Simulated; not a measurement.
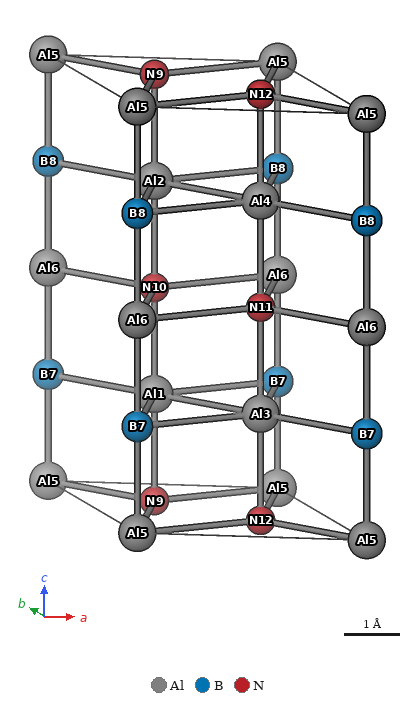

**Figure 1.** The structure as given in the input (ball-and-stick view of the cell of the calculation, seen slightly off an axis; atoms are numbered from 1 in the order of the input).

**Single-point calculation, with input and output: Al3BN2**

- system: Al3BN2 (P6/mmm, 12 atoms in the cell)
- method: DFT PBE, scalar-relativistic, plane waves, PAW, no spin polarisation

The structure was made by a generator, so it may or may not be a known phase. Figures and captions count atoms from 1; the log counts them from 0 in places.

**Input file**
```yaml
crystal:
  lattice:
    - [4.2582410653, 0.0, 0.0]
    - [-2.1291205326, 3.687744938, 0.0]
    - [0.0, 0.0, 8.0925680856]
  atoms:
    - { symbol: Al, position: [0.3333333333, 0.6666666667, 0.25] }
    - { symbol: Al, position: [0.3333333333, 0.6666666667, 0.75] }
    - { symbol: Al, position: [0.6666666667, 0.3333333333, 0.25] }
    - { symbol: Al, position: [0.6666666667, 0.3333333333, 0.75] }
    - { symbol: Al, position: [0.0, 0.0, 0.0] }
    - { symbol: Al, position: [0.0, 0.0, 0.5] }
    - { symbol: B, position: [0.0, 0.0, 0.25] }
    - { symbol: B, position: [0.0, 0.0, 0.75] }
    - { symbol: "N", position: [0.3333333333, 0.6666666667, 0.0] }
    - { symbol: "N", position: [0.3333333333, 0.6666666667, 0.5] }
    - { symbol: "N", position: [0.6666666667, 0.3333333333, 0.5] }
    - { symbol: "N", position: [0.6666666667, 0.3333333333, 0.0] }
basis:
  ecutwfc: 420
kpoints:
  mp_grid: { grid: [6, 6, 4] }
hamiltonian:
  xc: pbe
scf:
  occupations: { method: gaussian, width: 0.2 }
  lower_state_search: "off"
output:
  forces: true
  stress: true
  eigenvalues: true
```

Launch command:
```bash
dft run input.yaml --threads 1 --pin off --max-ram 2560MiB --backend cpu --events-out ev --progress --plain --runs-dir out
```

**Log**
```
Engine: dft, x86_64-unknown-linux-gnu
Pseudopotentials: kind: paw
Pseudopotential: Al, paw, valence charge 3, recommended cutoff 420 eV (normal), Al.paw
Pseudopotential: B, paw, valence charge 3, recommended cutoff 420 eV (normal), B.paw
Pseudopotential: N, paw, valence charge 5, recommended cutoff 420 eV (normal), N.paw
Functional definition: PBE
  parameter kappa = 0.804
  parameter beta = 0.06672455060314922
  exchange = pbe_x(kappa = kappa, mu = beta*pi^2/3)
  correlation = pbe_c(beta = beta)
Crystal: 12 atoms, lattice volume = 127.080 Å³
Basis set: ecut = 420 eV, 2469 PW (Γ), exchange–correlation on 60×60×120 points (8 copies of the dense FFT grid, shifted against one another)
Bands: 34, of which v1, the nominal top of the filled ones, is band 22 counted from 1 (21 counted from 0)
Symmetry: 48 space group operations
Space group: P6/mmm (ITA 191), of the structure as read, at distance tolerance 5.0e-5 Å
k-points: 21 of 144
Non-local potential: Al, projectors of the file, l = 0: 2, l = 1: 2, l = 2: 1
Non-local potential: B, projectors of the file, l = 0: 2, l = 1: 2, l = 2: 1
Non-local potential: N, projectors of the file, l = 0: 2, l = 1: 2, l = 2: 1
PAW form: soft (Blöchl's): semilocal exchange-correlation on the pseudo side does not see the compensation charge
PAW one-centre angular grid: Al, 110 points (default); XC on 64 Gauss nodes
PAW one-centre angular grid: B, 110 points (default); XC on 64 Gauss nodes
PAW one-centre angular grid: N, 110 points (default); XC on 64 Gauss nodes
Initial density: superposition of atomic densities (neutral atoms: chi_scale 0, normalization atom), corrected by the library's trained network
Initial wavefunctions: pseudopotential atomic-orbital guess
Functional: x = pbe(κ = 0.804, μ = 0.2195149727645171), c = pbe(β = 0.06672455060314922)
SCF iter   1: F=—  HF=-5065.239081 eV  |F-HF|=—  |Δ(HF+E_count)|=         —  Δρ=2.41e-3  dr2=8.59e-3  ethr=1.77e-3  ⟨swp⟩=8.0  Hψ=3519  notcnv=0
preconditioner: auto → Kerker (q_TF=auto, 2.286 Å⁻¹)  [metal: Δε(μ)=0.031 eV  Ē_g=9.617 eV  σ=0.200 eV  W_gap=0.09  n_scr=22 (ndim 8)  ℏωp=21.8 eV  f_vac=0.000  D(μ)=6.87/eV (n_scr^D=68)]
SCF iter   2: F=—  HF=-5065.239662 eV  |F-HF|=—  |Δ(HF+E_count)|=   5.81e-4  Δρ=1.32e-3  dr2=2.27e-3  ethr=1.95e-5  ⟨swp⟩=1.7  Hψ=929  notcnv=0  defer=1
SCF iter   3: F=—  HF=-5065.240014 eV  |F-HF|=—  |Δ(HF+E_count)|=   3.52e-4  Δρ=2.34e-4  dr2=8.01e-5  ethr=5.15e-6  ⟨swp⟩=2.5  Hψ=979  notcnv=0  defer=1
SCF iter   4: F=—  HF=-5065.240611 eV  |F-HF|=—  |Δ(HF+E_count)|=   5.97e-4  Δρ=5.99e-5  dr2=6.11e-6  ethr=1.82e-7  ⟨swp⟩=2.3  Hψ=1065  notcnv=0  defer=1
SCF iter   5: F=—  HF=-5065.240609 eV  |F-HF|=—  |Δ(HF+E_count)|=   1.80e-6  Δρ=1.10e-5  dr2=2.07e-7  ethr=1.39e-8  ⟨swp⟩=2.0  Hψ=972  notcnv=0  defer=1
SCF iter   6: F=-5065.240609 eV  HF=-5065.240609 eV  |F-HF|=2.65e-9  |Δ(HF+E_count)|=   5.75e-8  Δρ=1.56e-6  dr2=4.26e-9  ethr=2.27e-10  ⟨swp⟩=9.6  Hψ=2885  notcnv=0
SCF 1 converged in 6 iterations: F = -5065.240609 eV  dr2 = 4.26e-9
  greatest PAW one-centre occupation: 0.820 electrons in one spin orbital (limit 2), on the N atom at site 11 (counted from 0), in its partial waves of l = 0
SCF converged after 6 iterations
Free energy (F): -5065.240609 eV
Harris-Foulkes:  -5065.240609 eV  (|F-HF|=2.65e-9)
Internal energy: -5065.102255 eV  (E = F + TS)
E sigma→0 (E₀):  -5065.171432 eV
Entropy (-TS):   -0.138354 eV (-11.530 meV/atom)
Fermi energy:    8.782992 eV
--- Per-component energies (eV) ---
  E_band       = 135.144137
  E_kinetic    = 748.757279
  E_local      = -820.352567  (includes V_loc(G=0)·N_el)
  E_nonlocal   = 269.275730
  E_hartree    = 295.884403
  E_xc         = -542.440968
  E_vxc        = -554.878655  (∫ρ·V_xc dr)
  E_paw        = -3466.694941  (= ΣΔE_a)
  E_vpaw       = -99.427482  (= ΣTr[D̂ρ^β])
  E_aug_tail   = 0.000324  (compensation charges beyond the density's cutoff)
  E_ewald      = -1549.531514
  E_smearing   = -0.138354  (= −TS)
  E_closure    = 0.000000  (closes the sum)
  Σ components = -5065.240609   (vs F -5065.240609, Δ=0.00e0)
--- Forces (eV/Å), atoms counted from 1 ---
  atom   1  Al    -0.00000000    -0.00000000     0.00000000
  atom   2  Al     0.00000000    -0.00000000     0.00000000
  atom   3  Al     0.00000000     0.00000000    -0.00000000
  atom   4  Al     0.00000000     0.00000000    -0.00000000
  atom   5  Al     0.00000000     0.00000000    -0.00000000
  atom   6  Al     0.00000000     0.00000000    -0.00000000
  atom   7  B      0.00000000     0.00000000     0.00000000
  atom   8  B      0.00000000     0.00000000     0.00000000
  atom   9  N     -0.00000000     0.00000000     0.00000000
  atom  10  N      0.00000000     0.00000000     0.00000000
  atom  11  N     -0.00000000    -0.00000000    -0.00000000
  atom  12  N     -0.00000000    -0.00000000    -0.00000000
  max |Σ_I F_I| component: 2.31e-17 eV/Å
--- Stress (GPa, compression-positive) ---
        0.355413       0.000000       0.000000
        0.000000       0.355413      -0.000000
        0.000000      -0.000000      -0.369438
  P = ⅓ Tr σ = 0.1138 GPa (1.138 kbar)
--- Band table (eV; the first three rows and the last of 21) ---
  k-point 0: bands = ["-7.0447", "-6.5001", "-3.2711", "-3.1215", "-1.9956", "0.2861", "2.7329", "4.5132", "4.5132", "5.1232", "5.1232", "5.3783", "5.4125", "5.4125", "5.6000", "5.6544", "6.4346", "7.0329", "7.0329", "7.1745", "7.1745", "7.8584", "8.5401", "8.9281", "8.9281", "9.8613", "9.8613", "11.1034", "11.1034", "11.3896", "14.2376", "15.7071", "15.8156", "16.2568"]
  k-point 1: bands = ["-6.9774", "-6.5956", "-3.2499", "-3.1442", "-1.7258", "-0.1826", "3.1321", "4.5856", "4.5856", "4.6544", "5.0108", "5.0108", "5.5228", "5.5228", "5.7119", "6.3011", "6.3836", "6.3836", "6.4449", "7.9578", "7.9578", "8.0746", "8.3674", "9.2132", "9.2132", "9.5671", "9.5671", "10.6337", "10.7179", "10.7179", "14.6409", "16.0539", "16.2933", "16.2933"]
  k-point 2: bands = ["-6.8001", "-6.8001", "-3.1978", "-3.1978", "-1.0304", "-1.0304", "3.8673", "3.8673", "4.7793", "4.7793", "4.7793", "4.7793", "5.8505", "5.8505", "5.8505", "5.8505", "5.9958", "5.9958", "7.3699", "7.3699", "8.8408", "8.8408", "8.8408", "8.8408", "9.3143", "9.3143", "9.9210", "9.9210", "9.9210", "9.9210", "15.5797", "15.5797", "16.4283", "16.4283"]
  k-point 20: bands = ["-5.1557", "-5.1557", "-5.1557", "-5.1557", "-0.1321", "-0.1321", "2.2349", "2.2349", "2.2349", "2.2349", "3.5664", "3.5664", "5.8614", "5.8614", "5.8614", "5.8614", "7.5098", "7.5098", "7.8735", "7.8735", "7.8735", "7.8735", "9.9712", "9.9712", "11.4458", "11.4458", "13.0901", "13.0901", "13.0901", "13.0901", "15.4176", "15.4176", "15.7387", "15.7387"]
```

**Summary**

- outcome: converged
- space group (tolerance 0.01 Å): P6/mmm (191)
- electrons treated: 44
- free energy: −5065.2406 eV
- Fermi energy: 8.783 eV
- gap on the k-point mesh: none (metallic)
- pressure: 0.11 GPa
- largest force (length of the vector): under 0.001 eV/Å
- hardware: 1 thread of Intel Xeon @ 2.70GHz, 189 GiB of memory available, shared host
- wall time: 5.4 s
- peak memory: 0.41 GiB
